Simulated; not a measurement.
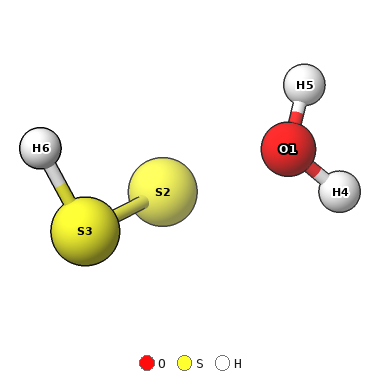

The system is H3OS2, charge +1; the picture shows the reference structure. First axis: dihedral H4–O1–S2–S3. Second axis: dihedral O1–S2–S3–H6. Nothing is relaxed (all other coordinates rigid). The grid has 10 × 10 points. Points are written as (first, second). All energies are given in kJ/mol relative to the lowest grid point. Energies and slopes of some neighbouring points disagree (a jump in structure or state, or too coarse a mesh). Computed with an electronic-structure code, RKS r2SCAN-D4/def2-TZVP.

Its coordinates:

```xyz
6

O    -0.9762    0.4037   -0.6039
S     0.0104   -0.9346    0.5974
S     1.8687   -0.6456    0.2098
H    -1.5057   -0.0804   -1.2638
H    -1.5830    0.9481   -0.0692
H     2.1858    0.3089    1.1297
```

Range: dihedral H4–O1–S2–S3 from −180 to 144°; dihedral O1–S2–S3–H6 from −180 to 144°.

Q: Predict the map.

A: The lowest grid point is at (108°, 72°). Some other grid points that lie below all their computed neighbours, which need not make them true minima: (144°, −72°) (0.40 kJ/mol higher); (−72°, 108°) (10 kJ/mol higher); (−72°, −108°) (10 kJ/mol higher). The highest grid point, (0°, 0°), lies 198 kJ/mol above the lowest.

| dihedral O1–S2–S3–H6 ↓, dihedral H4–O1–S2–S3 → | −180 | −144 | −108 | −72 | −36 | 0 | 36 | 72 | 108 | 144 |
| --- | --- | --- | --- | --- | --- | --- | --- | --- | --- | --- |
| 144 | 75 | 79 | 78 | 74 | 77 | 83 | 84 | 76 | 68 | 68 |
| 108 | 10 | 15 | 13 | 10 | 11 | 14 | 14 | 7 | 0 | 2 |
| 72 | 14 | 19 | 16 | 12 | 13 | 14 | 11 | 4 | 0 | 4 |
| 36 | 83 | 90 | 87 | 81 | 83 | 84 | 77 | 68 | 64 | 70 |
| 0 | 182 | 195 | 196 | 189 | 191 | 198 | 192 | 179 | 171 | 172 |
| −36 | 70 | 80 | 85 | 82 | 83 | 89 | 89 | 79 | 67 | 64 |
| −72 | 6 | 13 | 14 | 12 | 13 | 18 | 18 | 11 | 2 | 0 |
| −108 | 9 | 15 | 13 | 10 | 10 | 14 | 14 | 7 | 1 | 2 |
| −144 | 78 | 84 | 81 | 75 | 75 | 78 | 78 | 73 | 68 | 70 |
| −180 | 188 | 191 | 187 | 181 | 182 | 189 | 191 | 187 | 180 | 181 |

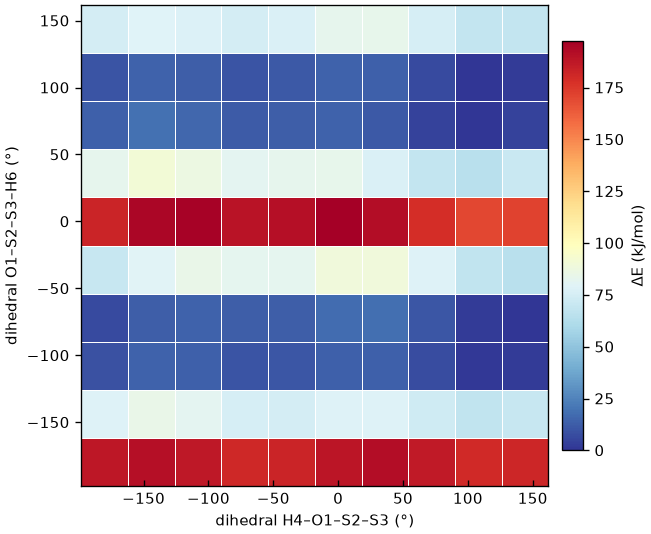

Drawn: one coloured cell a grid point.

The whole map (100 points run) took 12 min on 1 thread of Arm Neoverse V2 (shared host).
